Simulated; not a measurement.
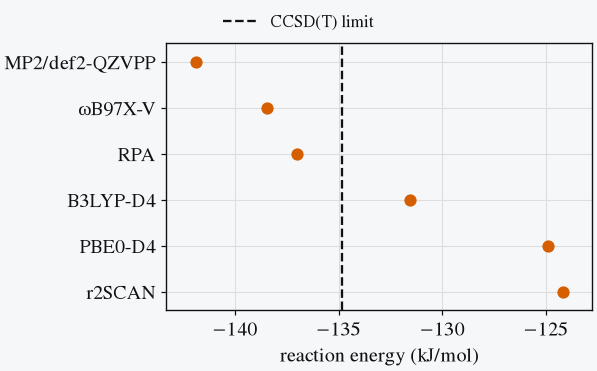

Electronic reaction energy of BSiPH₄O (B[SiH]1OP1) + SiNH₄F (N[SiH2]F) → BSiNH₅F (BN[SiH2]F) + SiPH₃O (O1[SiH2]P1) (SMILES in brackets) at several levels (functionals in def2-TZVPP unless a basis is named), isolated molecules at PBE0-D4 triple-zeta geometries, minima by their frequencies, no zero-point or thermal terms. The line is frozen-core CCSD(T) at the basis limit (MP2 extrapolated from triple and quadruple zeta, plus CCSD(T) less MP2 in a smaller set). RPA holds a correlation term that converges slowly with the basis, so part of the distance to the limit is basis error. No dispersion term is added to r2SCAN. The distance of MP2/def2-QZVPP to the limit includes basis error.

What range do the values span, the line included?

From −141.9 kJ/mol (MP2/def2-QZVPP) to −124.2 kJ/mol (r2SCAN).

Give the values.

```tsv
level	kJ/mol	less CCSD(T) limit
MP2/def2-QZVPP	−141.9	−7.1
ωB97X-V	−138.4	−3.6
RPA	−137.0	−2.2
B3LYP-D4	−131.6	3.3
PBE0-D4	−124.9	9.9
r2SCAN	−124.2	10.7
CCSD(T) limit	−134.8	0.0
```

Caveats: one conformer of each flexible molecule.
